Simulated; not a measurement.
Frequency calculation of CH7NSi

The run: frequency calculation of CH7NSi. Method and program: NEVPT2/MINI, RHF.

The geometry was optimised with NEVPT2/MINI. Figures and captions count atoms from 1; the log counts them from 0 in places.

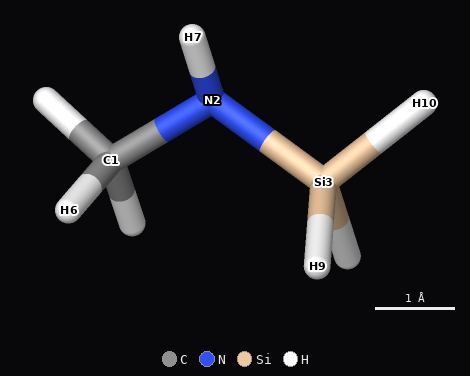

Figure 1. The structure as given in the input (stick view, seen at a tilt; atoms are numbered from 1 in the order of the input).

**The input**
```yaml
crystal:
  periodic: [false, false, false]
  atoms:
    - {symbol: C, position_ang: [-1.094199, 0.532672, -0.724198]}
    - {symbol: N, position_ang: [0.403443, 0.176178, -0.687244]}
    - {symbol: Si, position_ang: [0.960939, -0.662426, 0.811798]}
    - {symbol: H, position_ang: [-1.411741, 0.910720, -1.828889]}
    - {symbol: H, position_ang: [-1.741130, -0.461869, -0.491627]}
    - {symbol: H, position_ang: [-1.470231, 1.377878, 0.066415]}
    - {symbol: H, position_ang: [1.001999, 1.060533, -0.993159]}
    - {symbol: H, position_ang: [0.066500, -2.039724, 0.928469]}
    - {symbol: H, position_ang: [0.806730, 0.056862, 2.293443]}
    - {symbol: H, position_ang: [2.560690, -1.002024, 0.627891]}
basis:
  gaussian:
    orbitals: MINI.json
    fitting: {mean_field: x2c-jfit, correlation: def2-TZVP-rifit.json}
correlation:
  method: sc_nevpt2
  active_space: {window: {electrons: 6, orbitals: 6}, fixed_orbitals: true}
accuracy: low
phonons:
  amplitude: 0.01
  temperatures: {t_min: 300, t_max: 1500, t_step: 300}
```

Launched with:
```bash
dft run input.yaml --threads 1 --pin off --max-ram 2610MiB --events-out events.jsonl --progress --plain --runs-dir runs
```

**What the program printed**
```
Functional definition: HF
  name "HF"
  exchange = exact_x
  correlation = 0
these checks for a lower state are left out or cut short: cluster_reference
663 factors; integrals over basis functions are off by at most 7.2e-3 eV
mean field evaluation 1: about -10420.1070 eV, gradient 1.2e1 eV
mean field evaluation 2: about -10420.6499 eV, gradient 5.0e0 eV
mean field evaluation 4: about -10420.7449 eV, gradient 2.9e-1 eV
mean field -10420.74576457 eV, -382.9553434127 hartree, gradient 1.7e-6 eV, S^2 0.000000; 0 other end points of the search recorded, 0 dependent functions left out
reference -10420.74576457 eV, -382.9553434127 hartree; 17, 17 occupied and 9, 9 virtual orbitals, 663 factors
state -10421.32182861 eV, -382.9765133757 hartree
state -10421.32182861 eV, -382.9765133757 hartree; corrected -10425.21034614 eV, -383.1194137591 hartree
the calculation of the forces begins
these checks for a lower state are left out or cut short: starts, cluster_reference, orbital_swaps, neighbouring_geometries, increment
663 factors; integrals over basis functions are off by at most 7.2e-3 eV
mean field evaluation 8: about -10420.7422 eV, gradient 4.2e-1 eV
mean field -10420.74276033 eV, -382.9552330092 hartree, gradient 1.2e-6 eV, S^2 0.000000; 0 other end points of the search recorded, 0 dependent functions left out
[... from here on the field's lines of each further geometry are left out, up to the last ...]
reference -10420.74648326 eV, -382.9553698242 hartree; 17, 17 occupied and 9, 9 virtual orbitals, 663 factors
state -10421.32134929 eV, -382.9764957610 hartree
state -10421.32134929 eV, -382.9764957610 hartree; corrected -10425.21009417 eV, -383.1194044995 hartree
the calculation of the forces begins
these checks for a lower state are left out or cut short: starts, cluster_reference, orbital_swaps, neighbouring_geometries, increment
663 factors; integrals over basis functions are off by at most 7.2e-3 eV
mean field -10420.74480911 eV, -382.9553083004 hartree, gradient 2.1e-6 eV, S^2 0.000000; 0 other end points of the search recorded, 0 dependent functions left out
reference -10420.74480911 eV, -382.9553083004 hartree; 17, 17 occupied and 9, 9 virtual orbitals, 663 factors
state -10421.32122288 eV, -382.9764911155 hartree
state -10421.32122288 eV, -382.9764911155 hartree; corrected -10425.21011264 eV, -383.1194051784 hartree
the calculation of the forces begins
Total energy: -10425.21034614 eV, -383.1194137591 hartree
Atom 0 at    -1.094199     0.532672    -0.724198 Å, force     0.001233    -0.004537     0.001773 eV/Å
Atom 1 at     0.403443     0.176178    -0.687244 Å, force    -0.005782    -0.002548     0.001637 eV/Å
Atom 2 at     0.960939    -0.662426     0.811798 Å, force     0.003274    -0.005543    -0.002132 eV/Å
Atom 3 at    -1.411741     0.910720    -1.828889 Å, force    -0.000976     0.001766    -0.005600 eV/Å
Atom 4 at    -1.741130    -0.461869    -0.491627 Å, force    -0.001201    -0.002116    -0.001998 eV/Å
Atom 5 at    -1.470231     1.377878     0.066415 Å, force    -0.000199     0.002963     0.001860 eV/Å
Atom 6 at     1.001999     1.060533    -0.993159 Å, force     0.002536     0.004521    -0.001932 eV/Å
Atom 7 at     0.066500    -2.039724     0.928469 Å, force    -0.000261     0.002546    -0.002379 eV/Å
Atom 8 at     0.806730     0.056862     2.293443 Å, force     0.001978     0.003932     0.009228 eV/Å
Atom 9 at     2.560690    -1.002024     0.627891 Å, force    -0.000601    -0.000983    -0.000458 eV/Å
Dipole moment:    -0.071811     0.310212    -0.112926 e Å
Vibrations: 151.70 181.35 261.02 480.21 605.43 684.55 739.35 822.12 992.84 1007.39 1126.67 1188.74 1273.67 1325.64 1359.84 1368.92 1636.45 1847.60 1945.72 2390.58 2732.43 2874.24 2933.96 3306.74 cm⁻¹, zero-point energy 2.060441 eV
Checks for a lower state left out: cluster_reference
```

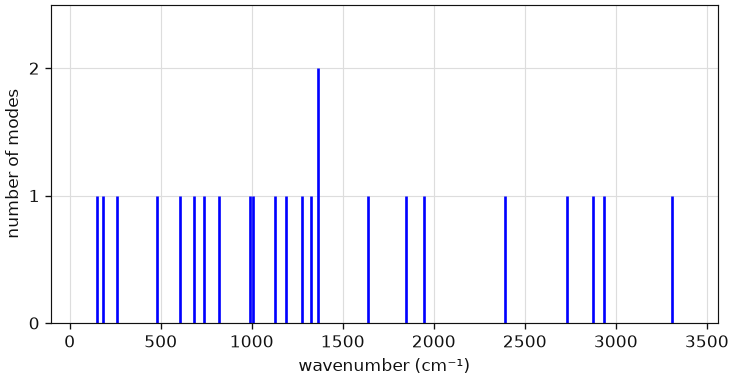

Figure 2. Harmonic vibrational wavenumbers from the force constants; neighbouring modes closer than 14 cm⁻¹ are counted in one stick. 24 modes from 152 to 3307 cm⁻¹, none imaginary.

**Results in brief**

| quantity | value |
| --- | --- |
| outcome | converged |
| total energy | −383.119414 hartree |
| SCF energy | −382.955343 hartree |
| correlation energy | −0.164070 hartree |
| basis functions | 26 |
| largest force | 0.010 eV/Å |
| SCF solution under orbital rotations | stable |
| zero-point energy | 0.075720 hartree |
| wavenumbers, lowest and highest | 152 and 3307 cm⁻¹ |
| hardware | 1 thread of Arm Neoverse N1, 54 GiB of memory available, shared host |
| wall time | 49 s |
| peak memory | 0.22 GiB |

**Remarks**

The input asks for low accuracy.
